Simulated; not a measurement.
# Run report: CH₆FNOSi, molecular dynamics (part 1 of 3)

- system: CH₆FNOSi
- method: RKS B3LYP-D4/def2-mTZVP

It belongs to a series of runs on one base structure; here: dynamics from the highest image of the converged band. Figures and captions count atoms from 1; the log counts them from 0 in places.

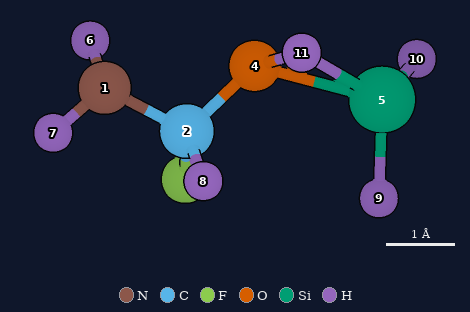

Figure 1. The starting structure (ball-and-stick view, seen on its broad side; atoms are numbered from 1 in the order of the input).

Key numbers:

| quantity | value |
| --- | --- |
| outcome | finished |
| mean temperature over the second half | 415 K |
| trajectory | 200 steps, 100 fs |
| ensemble | nve |
| temperature in the input | 100.0 K |
| time step | 0.5 fs |
| potential energy (last step) | −15268.0261 eV |
| mean-field energy (last step) | −15267.7217 eV |
| largest force (length of the vector) (last step) | 1.838 eV/Å |
| hardware | 2 threads of AMD EPYC (Zen 5), 24 GiB of memory available, shared host |
| wall time | 4.6 min (CPU time 8.8 min) |
| peak memory | 0.29 GiB |

Notes:

So short a trajectory is not equilibrated.

Input:
```yaml
crystal:
  periodic: [false, false, false]
  atoms:
    - { symbol: "N", position_ang: [0.235557, -1.345166, 1.426635] }
    - { symbol: C, position_ang: [0.088645, -0.724478, 0.173665] }
    - { symbol: F, position_ang: [-1.073759, -1.134446, -0.518783] }
    - { symbol: O, position_ang: [-0.04561, 0.655306, 0.358004] }
    - { symbol: Si, position_ang: [0.212428, 1.89729, -1.133224] }
    - { symbol: H, position_ang: [-0.529751, -1.09294, 2.045687] }
    - { symbol: H, position_ang: [0.283577, -2.355041, 1.337272] }
    - { symbol: H, position_ang: [0.920361, -0.976941, -0.488816] }
    - { symbol: H, position_ang: [0.016623, 1.010226, -2.319823] }
    - { symbol: H, position_ang: [-1.050382, 2.693481, -1.07642] }
    - { symbol: H, position_ang: [1.007711, 1.315709, 0.216404] }
basis:
  gaussian: { orbitals: def2-mTZVP }
hamiltonian:
  xc: b3lyp
  dispersion: d4
md:
  timestep: 0.5
  n_steps: 200
  ensemble: nve
  temperature: 100.0
  initial_velocities: maxwell_boltzmann
  seed: 6164
```

Launched with:
```bash
dft run input.yaml --threads 2 --pin off --max-ram 3072MiB --backend cpu --events-out ev --progress --plain --runs-dir out
```

What the program printed:
```
Engine: dft, x86_64-unknown-linux-gnu
Functional definition: B3LYP
  parameter a0 = 0.2
  parameter ax = 0.72
  parameter ac = 0.81
  exchange = (1 - a0 - ax)*slater_x + ax*b88_x + a0*exact_x
  correlation = (1 - ac)*vwn_rpa_c + ac*lyp_c
1183 factors; integrals over basis functions are off by at most 7.3e-4 eV
mean field evaluation 1: about -15258.7222 eV, gradient 7.0e1 eV
mean field evaluation 2: about -15236.7959 eV, gradient 1.2e2 eV
mean field evaluation 4: about -15267.0394 eV, gradient 8.0e0 eV
mean field evaluation 8: about -15267.1936 eV, gradient 4.2e-1 eV
mean field evaluation 16: about -15267.1940 eV, gradient 3.9e-5 eV
mean field -15267.19398685 eV, -561.0590305408 hartree, gradient 6.6e-6 eV, S^2 0.000000; 0 other end points of the search recorded, 0 dependent functions left out
the calculation of the forces begins
reference -15267.19425096 eV, -561.0590402469 hartree; 25, 25 occupied and 96, 96 virtual orbitals, 1183 factors
md step     0: t =     0.00 fs  T =   100.0 K  F+E_penalty+E_count = -15267.50933842 eV  E_kin = 0.116334 eV  conserved = -15267.39300442 eV  (29 SCF iters)
these checks for a lower state are left out or cut short: starts, cluster_reference, orbital_swaps, neighbouring_geometries, increment
1183 factors; integrals over basis functions are off by at most 7.4e-4 eV
mean field -15267.19131069 eV, -561.0589321940 hartree, gradient 1.3e-5 eV, S^2 0.000000; 0 other end points of the search recorded, 0 dependent functions left out
the calculation of the forces begins
reference -15267.19157457 eV, -561.0589418914 hartree; 25, 25 occupied and 96, 96 virtual orbitals, 1183 factors
md step     1: t =     0.50 fs  T =    97.4 K  F+E_penalty+E_count = -15267.50625356 eV  E_kin = 0.113297 eV  conserved = -15267.39295699 eV  (26 SCF iters)
[... from here on the SCF iterations and repeated set-up lines of each step are left out, up to the last step ...]
md step     2: t =     1.00 fs  T =    90.2 K  F+E_penalty+E_count = -15267.49778872 eV  E_kin = 0.104947 eV  conserved = -15267.39284136 eV  (26 SCF iters)
md step     3: t =     1.50 fs  T =    80.0 K  F+E_penalty+E_count = -15267.48574461 eV  E_kin = 0.093053 eV  conserved = -15267.39269187 eV  (25 SCF iters)
md step     4: t =     2.00 fs  T =    68.7 K  F+E_penalty+E_count = -15267.47246924 eV  E_kin = 0.079923 eV  conserved = -15267.39254643 eV  (25 SCF iters)
md step     5: t =     2.50 fs  T =    58.3 K  F+E_penalty+E_count = -15267.46025780 eV  E_kin = 0.067821 eV  conserved = -15267.39243706 eV  (26 SCF iters)
md step     6: t =     3.00 fs  T =    50.3 K  F+E_penalty+E_count = -15267.45084327 eV  E_kin = 0.058460 eV  conserved = -15267.39238308 eV  (26 SCF iters)
md step     7: t =     3.50 fs  T =    45.3 K  F+E_penalty+E_count = -15267.44508732 eV  E_kin = 0.052699 eV  conserved = -15267.39238833 eV  (26 SCF iters)
md step     8: t =     4.00 fs  T =    43.4 K  F+E_penalty+E_count = -15267.44292048 eV  E_kin = 0.050479 eV  conserved = -15267.39244124 eV  (26 SCF iters)
md step     9: t =     4.50 fs  T =    43.8 K  F+E_penalty+E_count = -15267.44352642 eV  E_kin = 0.051008 eV  conserved = -15267.39251880 eV  (26 SCF iters)
md step    10: t =     5.00 fs  T =    45.7 K  F+E_penalty+E_count = -15267.44570958 eV  E_kin = 0.053117 eV  conserved = -15267.39259224 eV  (26 SCF iters)
md step    11: t =     5.50 fs  T =    47.9 K  F+E_penalty+E_count = -15267.44834535 eV  E_kin = 0.055710 eV  conserved = -15267.39263583 eV  (26 SCF iters)
md step    12: t =     6.00 fs  T =    50.0 K  F+E_penalty+E_count = -15267.45078055 eV  E_kin = 0.058146 eV  conserved = -15267.39263468 eV  (26 SCF iters)
md step    13: t =     6.50 fs  T =    52.0 K  F+E_penalty+E_count = -15267.45305977 eV  E_kin = 0.060470 eV  conserved = -15267.39258998 eV  (27 SCF iters)
md step    14: t =     7.00 fs  T =    54.5 K  F+E_penalty+E_count = -15267.45589844 eV  E_kin = 0.063379 eV  conserved = -15267.39251908 eV  (27 SCF iters)
md step    15: t =     7.50 fs  T =    58.4 K  F+E_penalty+E_count = -15267.46041002 eV  E_kin = 0.067961 eV  conserved = -15267.39244860 eV  (26 SCF iters)
md step    16: t =     8.00 fs  T =    64.7 K  F+E_penalty+E_count = -15267.46769727 eV  E_kin = 0.075295 eV  conserved = -15267.39240235 eV  (26 SCF iters)
md step    17: t =     8.50 fs  T =    74.0 K  F+E_penalty+E_count = -15267.47849199 eV  E_kin = 0.086102 eV  conserved = -15267.39238975 eV  (26 SCF iters)
md step    18: t =     9.00 fs  T =    86.5 K  F+E_penalty+E_count = -15267.49302077 eV  E_kin = 0.100620 eV  conserved = -15267.39240047 eV  (33 SCF iters)
md step    19: t =     9.50 fs  T =   102.1 K  F+E_penalty+E_count = -15267.51116811 eV  E_kin = 0.118757 eV  conserved = -15267.39241075 eV  (33 SCF iters)
md step    20: t =    10.00 fs  T =   120.7 K  F+E_penalty+E_count = -15267.53283986 eV  E_kin = 0.140442 eV  conserved = -15267.39239831 eV  (33 SCF iters)
md step    21: t =    10.50 fs  T =   142.6 K  F+E_penalty+E_count = -15267.55830140 eV  E_kin = 0.165942 eV  conserved = -15267.39235911 eV  (28 SCF iters)
md step    22: t =    11.00 fs  T =   168.4 K  F+E_penalty+E_count = -15267.58825261 eV  E_kin = 0.195938 eV  conserved = -15267.39231432 eV  (33 SCF iters)
md step    23: t =    11.50 fs  T =   198.8 K  F+E_penalty+E_count = -15267.62352726 eV  E_kin = 0.231221 eV  conserved = -15267.39230618 eV  (33 SCF iters)
md step    24: t =    12.00 fs  T =   233.9 K  F+E_penalty+E_count = -15267.66448000 eV  E_kin = 0.272096 eV  conserved = -15267.39238360 eV  (33 SCF iters)
md step    25: t =    12.50 fs  T =   273.1 K  F+E_penalty+E_count = -15267.71028886 eV  E_kin = 0.317712 eV  conserved = -15267.39257659 eV  (32 SCF iters)
md step    26: t =    13.00 fs  T =   314.3 K  F+E_penalty+E_count = -15267.75854620 eV  E_kin = 0.365679 eV  conserved = -15267.39286764 eV  (31 SCF iters, 3 dispersion substeps)
md step    27: t =    13.50 fs  T =   354.5 K  F+E_penalty+E_count = -15267.80560529 eV  E_kin = 0.412451 eV  conserved = -15267.39315380 eV  (32 SCF iters, 3 dispersion substeps)
md step    28: t =    14.00 fs  T =   390.9 K  F+E_penalty+E_count = -15267.84801564 eV  E_kin = 0.454740 eV  conserved = -15267.39327542 eV  (32 SCF iters, 3 dispersion substeps)
md step    29: t =    14.50 fs  T =   422.6 K  F+E_penalty+E_count = -15267.88473356 eV  E_kin = 0.491618 eV  conserved = -15267.39311595 eV  (32 SCF iters, 3 dispersion substeps)
md step    30: t =    15.00 fs  T =   452.0 K  F+E_penalty+E_count = -15267.91857035 eV  E_kin = 0.525807 eV  conserved = -15267.39276351 eV  (32 SCF iters, 3 dispersion substeps)
md step    31: t =    15.50 fs  T =   483.2 K  F+E_penalty+E_count = -15267.95472530 eV  E_kin = 0.562179 eV  conserved = -15267.39254629 eV  (32 SCF iters, 3 dispersion substeps)
md step    32: t =    16.00 fs  T =   518.7 K  F+E_penalty+E_count = -15267.99616805 eV  E_kin = 0.603392 eV  conserved = -15267.39277587 eV  (32 SCF iters, 3 dispersion substeps)
md step    33: t =    16.50 fs  T =   555.4 K  F+E_penalty+E_count = -15268.03950610 eV  E_kin = 0.646100 eV  conserved = -15267.39340619 eV  (32 SCF iters, 3 dispersion substeps)
md step    34: t =    17.00 fs  T =   586.1 K  F+E_penalty+E_count = -15268.07585302 eV  E_kin = 0.681812 eV  conserved = -15267.39404083 eV  (32 SCF iters, 3 dispersion substeps)
md step    35: t =    17.50 fs  T =   603.6 K  F+E_penalty+E_count = -15268.09648498 eV  E_kin = 0.702189 eV  conserved = -15267.39429565 eV  (32 SCF iters, 3 dispersion substeps)
md step    36: t =    18.00 fs  T =   605.4 K  F+E_penalty+E_count = -15268.09835114 eV  E_kin = 0.704275 eV  conserved = -15267.39407577 eV  (31 SCF iters, 3 dispersion substeps)
md step    37: t =    18.50 fs  T =   594.8 K  F+E_penalty+E_count = -15268.08550662 eV  E_kin = 0.691959 eV  conserved = -15267.39354788 eV  (32 SCF iters, 3 dispersion substeps)
md step    38: t =    19.00 fs  T =   579.1 K  F+E_penalty+E_count = -15268.06669077 eV  E_kin = 0.673729 eV  conserved = -15267.39296166 eV  (32 SCF iters, 3 dispersion substeps)
md step    39: t =    19.50 fs  T =   566.5 K  F+E_penalty+E_count = -15268.05154920 eV  E_kin = 0.659037 eV  conserved = -15267.39251197 eV  (28 SCF iters, 3 dispersion substeps)
md step    40: t =    20.00 fs  T =   563.3 K  F+E_penalty+E_count = -15268.04756412 eV  E_kin = 0.655267 eV  conserved = -15267.39229740 eV  (32 SCF iters, 3 dispersion substeps)
md step    41: t =    20.50 fs  T =   572.6 K  F+E_penalty+E_count = -15268.05841350 eV  E_kin = 0.666075 eV  conserved = -15267.39233808 eV  (33 SCF iters, 3 dispersion substeps)
md step    42: t =    21.00 fs  T =   593.9 K  F+E_penalty+E_count = -15268.08356060 eV  E_kin = 0.690952 eV  conserved = -15267.39260869 eV  (32 SCF iters, 3 dispersion substeps)
md step    43: t =    21.50 fs  T =   623.7 K  F+E_penalty+E_count = -15268.11861441 eV  E_kin = 0.725558 eV  conserved = -15267.39305685 eV  (33 SCF iters, 3 dispersion substeps)
md step    44: t =    22.00 fs  T =   655.5 K  F+E_penalty+E_count = -15268.15620288 eV  E_kin = 0.762609 eV  conserved = -15267.39359387 eV  (33 SCF iters, 3 dispersion substeps)
md step    45: t =    22.50 fs  T =   682.0 K  F+E_penalty+E_count = -15268.18747723 eV  E_kin = 0.793408 eV  conserved = -15267.39406911 eV  (32 SCF iters, 3 dispersion substeps)
md step    46: t =    23.00 fs  T =   696.5 K  F+E_penalty+E_count = -15268.20456767 eV  E_kin = 0.810300 eV  conserved = -15267.39426738 eV  (32 SCF iters, 3 dispersion substeps)
md step    47: t =    23.50 fs  T =   696.2 K  F+E_penalty+E_count = -15268.20390941 eV  E_kin = 0.809916 eV  conserved = -15267.39399297 eV  (32 SCF iters, 3 dispersion substeps)
md step    48: t =    24.00 fs  T =   684.1 K  F+E_penalty+E_count = -15268.18907063 eV  E_kin = 0.795807 eV  conserved = -15267.39326325 eV  (32 SCF iters, 3 dispersion substeps)
md step    49: t =    24.50 fs  T =   668.6 K  F+E_penalty+E_count = -15268.17029296 eV  E_kin = 0.777833 eV  conserved = -15267.39246039 eV  (32 SCF iters, 3 dispersion substeps)
md step    50: t =    25.00 fs  T =   659.0 K  F+E_penalty+E_count = -15268.15884390 eV  E_kin = 0.766693 eV  conserved = -15267.39215128 eV  (30 SCF iters, 3 dispersion substeps)
md step    51: t =    25.50 fs  T =   658.8 K  F+E_penalty+E_count = -15268.15899178 eV  E_kin = 0.766405 eV  conserved = -15267.39258669 eV  (31 SCF iters, 3 dispersion substeps)
md step    52: t =    26.00 fs  T =   662.8 K  F+E_penalty+E_count = -15268.16452553 eV  E_kin = 0.771088 eV  conserved = -15267.39343722 eV  (32 SCF iters, 3 dispersion substeps)
md step    53: t =    26.50 fs  T =   661.2 K  F+E_penalty+E_count = -15268.16336956 eV  E_kin = 0.769249 eV  conserved = -15267.39412023 eV  (32 SCF iters, 3 dispersion substeps)
md step    54: t =    27.00 fs  T =   646.1 K  F+E_penalty+E_count = -15268.14588791 eV  E_kin = 0.751602 eV  conserved = -15267.39428631 eV  (32 SCF iters, 3 dispersion substeps)
md step    55: t =    27.50 fs  T =   615.6 K  F+E_penalty+E_count = -15268.11009868 eV  E_kin = 0.716145 eV  conserved = -15267.39395412 eV  (32 SCF iters, 3 dispersion substeps)
md step    56: t =    28.00 fs  T =   574.4 K  F+E_penalty+E_count = -15268.06159670 eV  E_kin = 0.668253 eV  conserved = -15267.39334342 eV  (32 SCF iters, 3 dispersion substeps)
md step    57: t =    28.50 fs  T =   530.9 K  F+E_penalty+E_count = -15268.01031254 eV  E_kin = 0.617617 eV  conserved = -15267.39269598 eV  (27 SCF iters, 3 dispersion substeps)
md step    58: t =    29.00 fs  T =   493.9 K  F+E_penalty+E_count = -15267.96673981 eV  E_kin = 0.574540 eV  conserved = -15267.39219941 eV  (32 SCF iters, 3 dispersion substeps)
md step    59: t =    29.50 fs  T =   470.1 K  F+E_penalty+E_count = -15267.93890170 eV  E_kin = 0.546924 eV  conserved = -15267.39197776 eV  (33 SCF iters, 3 dispersion substeps)
md step    60: t =    30.00 fs  T =   462.6 K  F+E_penalty+E_count = -15267.93031421 eV  E_kin = 0.538219 eV  conserved = -15267.39209515 eV  (33 SCF iters, 3 dispersion substeps)
md step    61: t =    30.50 fs  T =   469.7 K  F+E_penalty+E_count = -15267.93896771 eV  E_kin = 0.546422 eV  conserved = -15267.39254574 eV  (32 SCF iters, 3 dispersion substeps)
md step    62: t =    31.00 fs  T =   485.0 K  F+E_penalty+E_count = -15267.95749496 eV  E_kin = 0.564263 eV  conserved = -15267.39323229 eV  (32 SCF iters, 3 dispersion substeps)
md step    63: t =    31.50 fs  T =   499.3 K  F+E_penalty+E_count = -15267.97484907 eV  E_kin = 0.580908 eV  conserved = -15267.39394132 eV  (32 SCF iters, 3 dispersion substeps)
md step    64: t =    32.00 fs  T =   503.2 K  F+E_penalty+E_count = -15267.97979827 eV  E_kin = 0.585448 eV  conserved = -15267.39435035 eV  (32 SCF iters, 3 dispersion substeps)
md step    65: t =    32.50 fs  T =   491.5 K  F+E_penalty+E_count = -15267.96596815 eV  E_kin = 0.571828 eV  conserved = -15267.39413967 eV  (31 SCF iters, 3 dispersion substeps)
md step    66: t =    33.00 fs  T =   467.0 K  F+E_penalty+E_count = -15267.93654030 eV  E_kin = 0.543284 eV  conserved = -15267.39325669 eV  (31 SCF iters, 3 dispersion substeps)
md step    67: t =    33.50 fs  T =   440.6 K  F+E_penalty+E_count = -15267.90467944 eV  E_kin = 0.512522 eV  conserved = -15267.39215792 eV  (31 SCF iters, 3 dispersion substeps)
md step    68: t =    34.00 fs  T =   425.5 K  F+E_penalty+E_count = -15267.88657198 eV  E_kin = 0.494968 eV  conserved = -15267.39160371 eV  (31 SCF iters, 3 dispersion substeps)
md step    69: t =    34.50 fs  T =   428.5 K  F+E_penalty+E_count = -15267.89042249 eV  E_kin = 0.498449 eV  conserved = -15267.39197337 eV  (31 SCF iters, 3 dispersion substeps)
md step    70: t =    35.00 fs  T =   445.4 K  F+E_penalty+E_count = -15267.91101163 eV  E_kin = 0.518130 eV  conserved = -15267.39288184 eV  (31 SCF iters, 3 dispersion substeps)
md step    71: t =    35.50 fs  T =   465.4 K  F+E_penalty+E_count = -15267.93501944 eV  E_kin = 0.541388 eV  conserved = -15267.39363126 eV  (31 SCF iters, 3 dispersion substeps)
md step    72: t =    36.00 fs  T =   479.0 K  F+E_penalty+E_count = -15267.95108112 eV  E_kin = 0.557233 eV  conserved = -15267.39384795 eV  (31 SCF iters, 3 dispersion substeps)
md step    73: t =    36.50 fs  T =   483.1 K  F+E_penalty+E_count = -15267.95560678 eV  E_kin = 0.562003 eV  conserved = -15267.39360360 eV  (31 SCF iters, 3 dispersion substeps)
md step    74: t =    37.00 fs  T =   480.5 K  F+E_penalty+E_count = -15267.95212465 eV  E_kin = 0.558964 eV  conserved = -15267.39316077 eV  (32 SCF iters, 3 dispersion substeps)
md step    75: t =    37.50 fs  T =   476.8 K  F+E_penalty+E_count = -15267.94748421 eV  E_kin = 0.554738 eV  conserved = -15267.39274579 eV  (28 SCF iters, 3 dispersion substeps)
md step    76: t =    38.00 fs  T =   477.8 K  F+E_penalty+E_count = -15267.94830129 eV  E_kin = 0.555817 eV  conserved = -15267.39248458 eV  (31 SCF iters, 3 dispersion substeps)
md step    77: t =    38.50 fs  T =   486.9 K  F+E_penalty+E_count = -15267.95881892 eV  E_kin = 0.566388 eV  conserved = -15267.39243125 eV  (33 SCF iters, 3 dispersion substeps)
md step    78: t =    39.00 fs  T =   504.8 K  F+E_penalty+E_count = -15267.97991628 eV  E_kin = 0.587312 eV  conserved = -15267.39260462 eV  (32 SCF iters, 3 dispersion substeps)
md step    79: t =    39.50 fs  T =   529.3 K  F+E_penalty+E_count = -15268.00876684 eV  E_kin = 0.615770 eV  conserved = -15267.39299672 eV  (33 SCF iters, 3 dispersion substeps)
md step    80: t =    40.00 fs  T =   554.9 K  F+E_penalty+E_count = -15268.03905034 eV  E_kin = 0.645509 eV  conserved = -15267.39354086 eV  (33 SCF iters, 3 dispersion substeps)
md step    81: t =    40.50 fs  T =   574.3 K  F+E_penalty+E_count = -15268.06216580 eV  E_kin = 0.668101 eV  conserved = -15267.39406524 eV  (33 SCF iters, 3 dispersion substeps)
md step    82: t =    41.00 fs  T =   580.9 K  F+E_penalty+E_count = -15268.07005224 eV  E_kin = 0.675760 eV  conserved = -15267.39429263 eV  (33 SCF iters, 3 dispersion substeps)
md step    83: t =    41.50 fs  T =   572.0 K  F+E_penalty+E_count = -15268.05942931 eV  E_kin = 0.665453 eV  conserved = -15267.39397634 eV  (33 SCF iters, 3 dispersion substeps)
md step    84: t =    42.00 fs  T =   552.0 K  F+E_penalty+E_count = -15268.03528587 eV  E_kin = 0.642121 eV  conserved = -15267.39316518 eV  (32 SCF iters, 3 dispersion substeps)
md step    85: t =    42.50 fs  T =   530.8 K  F+E_penalty+E_count = -15268.00981758 eV  E_kin = 0.617473 eV  conserved = -15267.39234421 eV  (33 SCF iters, 3 dispersion substeps)
```
